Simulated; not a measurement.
# Geometry relaxation of WH3Cl3OF2 (part 2 of 2)

WH3Cl3OF2; RHF/def2-SVP. The input holds or restrains some coordinates. It belongs to a series of runs on one base structure; here: pulled along the bonds that form and break, towards end B.

Geometry of the input (Å):
```
W  0.0000  0.0000  0.0000
O  0.0000  0.0000  2.2900
H  -0.9095  -0.2814  2.6271
Cl 2.3900  0.0000  0.0000
Cl 0.0000  2.3900  0.0000
F  -1.8500  0.0000  0.0000
Cl 0.0000  -2.3900  0.0000
H  0.0000  0.0000  -1.7200
F  1.4129  1.4719  0.6779
H  0.9245  0.9631  1.8084
```

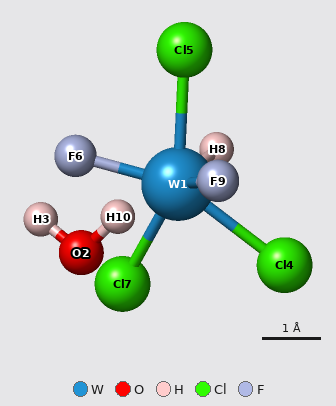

The geometry at step 9 of the log (ball-and-stick view, seen at a tilt; atoms are numbered from 1 in the order of the input).

Trajectory as extended XYZ (Å, eV, eV/Å), 11 of the 18 frames kept, from step=1 to step=18
```
10
Properties=species:S:1:pos:R:3:forces:R:3 step=1 energy=-46786.29220
W     0.0000    0.0000    0.0000    0.1646  -1.9522  -2.9919
O     0.0000    0.0000    2.2900    0.9792   1.1157  -2.1719
H    -0.9095   -0.2814    2.6271    2.6426   1.7734  -0.5978
Cl    2.3900    0.0000    0.0000    3.3125  -6.8782  -3.3337
Cl    0.0000    2.3900    0.0000   -7.3266   4.1696  -3.1690
F    -1.8500    0.0000    0.0000    0.5917   0.0455   0.2147
Cl    0.0000   -2.3900    0.0000   -0.2856   1.0507   0.4988
H     0.0000    0.0000   -1.7200    0.0310  -0.0067   0.8136
F     1.4129    1.4719    0.6779    2.1781   1.9174   8.9397
H     0.9245    0.9631    1.8084   -2.2875  -1.2352   1.7974
10
Properties=species:S:1:pos:R:3:forces:R:3 step=3 energy=-46789.43827
W     0.0824    0.0638   -0.2273   -1.1818  -2.4994   2.6282
O     0.0884    0.0711    2.5164    1.2747   0.1341  -1.1859
H    -0.8651   -0.2389    2.6164    2.6299   2.2954  -0.9018
Cl    2.4397   -0.1009   -0.0510    2.0679  -4.0683  -1.6945
Cl   -0.0982    2.4497   -0.0407   -3.4410   2.4614  -1.0082
F    -1.8134    0.0003    0.0003    1.8526   0.1024  -0.0754
Cl   -0.0042   -2.3605    0.0043   -0.1323   1.4269   0.0646
H     0.0021    0.0007   -1.7569    0.0620   0.0104  -3.0005
F     1.4178    1.4864    0.5371    0.7300   2.2405   2.7455
H     0.7183    0.7818    2.0847   -3.8621  -2.1034   2.4283
10
Properties=species:S:1:pos:R:3:forces:R:3 step=4 energy=-46790.99847
W     0.1367    0.0781   -0.2899    1.9467   2.4746   3.1903
O     0.0954    0.0646    2.7009    1.8744  -0.9942   0.3877
H    -0.8010   -0.1864    2.6021   -0.5951   0.9845  -0.6535
Cl    2.4791   -0.1951   -0.0843    0.6311  -5.1089  -2.1056
Cl   -0.1791    2.5065   -0.0473   -7.5672   1.6931  -2.8418
F    -1.7441    0.0074   -0.0037    1.7693  -0.2265   0.0051
Cl   -0.0061   -2.3048    0.0034   -0.1601   1.9144  -0.1091
H     0.0090    0.0031   -1.8630    0.2233   0.1579  -1.8059
F     1.3693    1.4672    0.4375    3.1369  -1.2429   3.6075
H     0.6087    0.7130    2.2277   -1.2592   0.3480   0.3254
10
Properties=species:S:1:pos:R:3:forces:R:3 step=6 energy=-46795.81357
W     0.2435    0.2058   -0.2568    0.2970  -0.0476   0.1838
O     0.1245    0.0015    2.8657    0.5831   0.6380  -1.3914
H    -0.7815   -0.1218    2.6034    0.1596   0.3806   0.2380
Cl    2.4908   -0.5081   -0.2502   -0.2409  -1.3845  -1.3577
Cl   -0.5167    2.5009   -0.2202   -1.7833  -0.5764  -1.5263
F    -1.5857    0.0055    0.0024    0.4264  -0.1537   0.2646
Cl   -0.0037   -2.1383   -0.0190   -0.1735   0.9825  -0.0972
H     0.0708    0.0600   -1.9251    0.5465   0.5537   0.4161
F     1.3958    1.4226    0.5254    0.9655   0.2634   1.9012
H     0.5303    0.7253    2.3578   -0.7805  -0.6561   1.3689
10
Properties=species:S:1:pos:R:3:forces:R:3 step=8 energy=-46797.56312
W     0.2865    0.2058   -0.2618    0.8070   0.4519   0.7708
O     0.1468   -0.0989    2.8481   -0.3967   2.5703  -1.4458
H    -0.8067   -0.0225    2.7224    0.8183  -0.2335   0.4788
Cl    2.4663   -0.5894   -0.5907   -0.3405   0.2318  -0.7928
Cl   -0.6157    2.3830   -0.5720    0.1547  -0.3793  -0.9260
F    -1.5132   -0.0108    0.0915   -0.3544  -0.0301   0.4005
Cl   -0.0295   -2.0760   -0.0448   -0.0422  -0.2119  -0.1099
H     0.2096    0.2065   -1.9193    0.2394   0.1852   0.1713
F     1.3506    1.3382    0.7685   -0.3266  -0.4157   0.4830
H     0.4733    0.8177    2.6415   -0.5590  -2.1685   0.9701
10
Properties=species:S:1:pos:R:3:forces:R:3 step=9 energy=-46798.05523
W     0.3125    0.1954   -0.2336    0.2505   0.3474   0.1807
O     0.0831   -0.0918    2.8747   -0.1480   2.4174  -1.1444
H    -0.8632    0.0225    2.7404    0.7160  -0.2499   0.3990
Cl    2.4706   -0.5303   -0.7675   -0.3469   0.3734  -0.3403
Cl   -0.5647    2.3423   -0.7363    0.3080  -0.5632  -0.6368
F    -1.4597    0.0016    0.2835    0.0333   0.1216   0.4129
Cl   -0.0141   -2.0929   -0.1677   -0.0351  -0.1297  -0.1297
H     0.2189    0.1854   -1.8902    0.1426   0.1414   0.2934
F     1.3392    1.3019    0.8520   -0.2521  -0.3560   0.2195
H     0.4453    0.8195    2.7281   -0.6684  -2.1023   0.7457
10
Properties=species:S:1:pos:R:3:forces:R:3 step=11 energy=-46798.57783
W     0.3227    0.1833   -0.2257   -0.7298  -0.0192  -0.1189
O     0.0453   -0.1048    2.8822    0.2394   1.2034  -0.1955
H    -0.8999    0.0184    2.8867    0.3940  -0.0526   0.0799
Cl    2.4752   -0.3543   -0.9063   -0.0705   0.0856   0.1459
Cl   -0.4523    2.2156   -1.0869    0.1504  -0.3074   0.0246
F    -1.3795    0.1001    0.5487    0.4583   0.1821  -0.1000
Cl   -0.0810   -2.0936   -0.3730    0.0522   0.2590  -0.1037
H     0.2594    0.1324   -1.8618    0.0558  -0.1743   0.1216
F     1.2500    1.2685    0.9595    0.0396   0.1350  -0.1194
H     0.4280    0.7879    2.8600   -0.5893  -1.3114   0.2655
10
Properties=species:S:1:pos:R:3:forces:R:3 step=13 energy=-46798.81438
W     0.2441    0.2726   -0.2436   -0.1909   0.0303  -0.4780
O     0.2001   -0.2792    2.8502    0.1211   1.3166  -0.2640
H    -0.7420   -0.1916    2.9729    0.4050  -0.0902  -0.0238
Cl    2.4648   -0.2963   -0.5812   -0.0963   0.0190   0.2586
Cl   -0.4510    2.1161   -1.4523    0.0166  -0.2121   0.0733
F    -1.4037    0.3794    0.6333    0.2162  -0.0325  -0.1530
Cl   -0.2898   -1.9499   -0.4258   -0.0714  -0.0170   0.0307
H     0.4079   -0.0338   -1.8628   -0.0940   0.1496   0.4570
F     1.0041    1.5027    0.9359    0.1227   0.1416  -0.0809
H     0.5335    0.6335    2.8569   -0.4288  -1.3053   0.1801
10
Properties=species:S:1:pos:R:3:forces:R:3 step=15 energy=-46798.89910
W     0.1922    0.3065   -0.2608   -0.0492  -0.2857   0.1781
O     0.3334   -0.3016    2.8030    0.4120   1.1560  -0.4529
H    -0.5828   -0.2519    3.0362   -0.0037   0.0135   0.0520
Cl    2.3892   -0.3889   -0.2314    0.0026   0.0006   0.0174
Cl   -0.5174    2.0614   -1.5614   -0.0076   0.0046  -0.0128
F    -1.4679    0.3977    0.5777   -0.0521   0.0169  -0.0162
Cl   -0.4317   -1.8876   -0.5618   -0.0091  -0.0155  -0.0047
H     0.5472    0.0148   -1.8282   -0.0066  -0.0266  -0.0081
F     0.8564    1.5877    0.9142    0.1416   0.3609   0.0229
H     0.6493    0.6155    2.7959   -0.4279  -1.2246   0.2242
10
Properties=species:S:1:pos:R:3:forces:R:3 step=16 energy=-46798.89639 accepted=F
W     0.1811    0.3226   -0.2798   -0.1347  -0.3852   0.2994
O     0.3434   -0.3225    2.7746   -0.4508   1.2388   0.0119
H    -0.5259   -0.2804    3.1891    0.8825  -0.0438  -0.4531
Cl    2.3716   -0.3947   -0.1608   -0.0511   0.0311  -0.0232
Cl   -0.5178    2.0582   -1.6090    0.0358   0.0072  -0.0449
F    -1.4940    0.4204    0.5250   -0.0291   0.0198  -0.0347
Cl   -0.4575   -1.8672   -0.5905    0.0229  -0.0065  -0.0120
H     0.5835    0.0101   -1.8341   -0.0053   0.0212   0.0032
F     0.8147    1.6155    0.9009    0.1544   0.3253   0.0188
H     0.6688    0.5915    2.7680   -0.4247  -1.2080   0.2346
10
Properties=species:S:1:pos:R:3:forces:R:3 step=18 energy=-46798.90746
W     0.1714    0.3207   -0.2741   -0.0859  -0.3206   0.2261
O     0.3627   -0.3140    2.7807    0.3161   1.2208  -0.4091
H    -0.5053   -0.3153    3.1592    0.0086  -0.0044   0.0023
Cl    2.3652   -0.3831   -0.1793   -0.0015   0.0033   0.0019
Cl   -0.4805    2.0664   -1.6162   -0.0003   0.0054  -0.0078
F    -1.5139    0.4324    0.5094    0.0084   0.0010  -0.0128
Cl   -0.4558   -1.8747   -0.5679   -0.0070  -0.0063  -0.0002
H     0.5667    0.0014   -1.8266   -0.0043  -0.0070  -0.0068
F     0.8100    1.6064    0.9116    0.1308   0.3594   0.0115
H     0.6475    0.6136    2.7867   -0.3649  -1.2515   0.1949
```

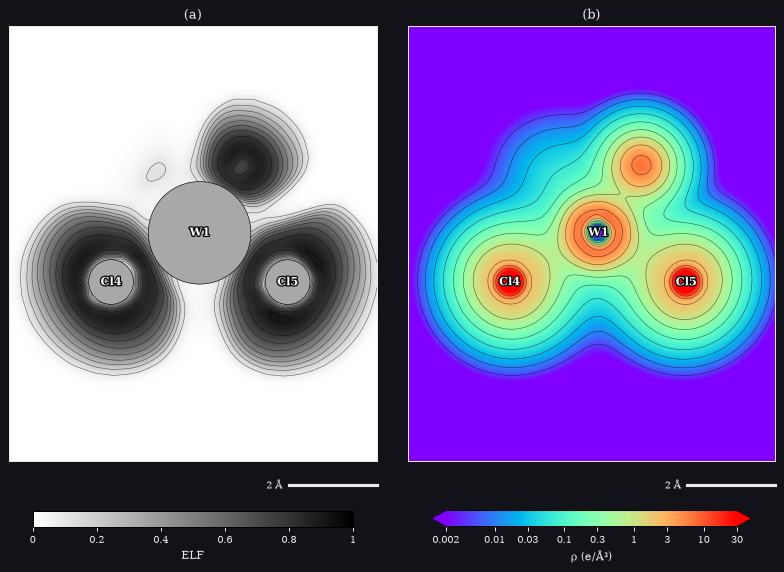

(a) electron localisation function; (b) total electron density on the plane of atoms Cl4, W1 and Cl5. Grey discs, where drawn, cover atomic cores. Atoms in the plane: W and Cl. W–Cl (2.30 Å): ρ at the midpoint is about 0.74 e/Å³; the ELF peaks at about 0.85 in the valence shell of Cl, 0.8 Å from its nucleus, and is about 0.55 at the midpoint.

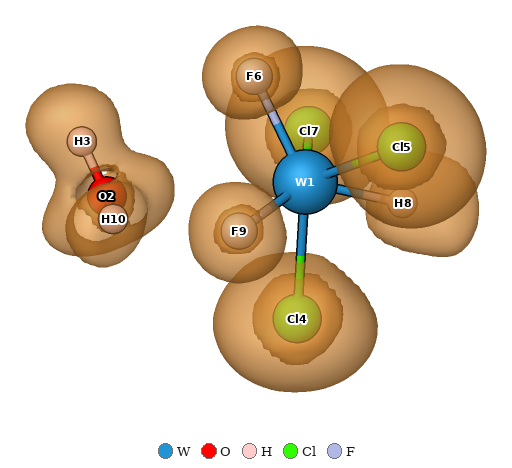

Isosurface of the ELF at 0.75 (orange), seen from the side. Core shells and regions of very low density are left out. Values along some short contacts: W1···O2 (3.13 Å): the ELF is only about 0 between them. W–F (1.86 Å): the ELF peaks at about 0.85 in the valence shell of F, 0.5 Å from its nucleus, and drops to about 0.25 between the two atoms.

Timing: the run behind this (10 atoms in its input) took 51 s of wall time on 4 threads of Arm Neoverse V2, with a peak memory of 0.5 GiB. Launch command: `dft run input.yaml --threads 4 --pin off --max-ram 5120MiB --backend cpu --events-out ev --progress --plain --runs-dir out`. The host was shared, and the program was a development build.
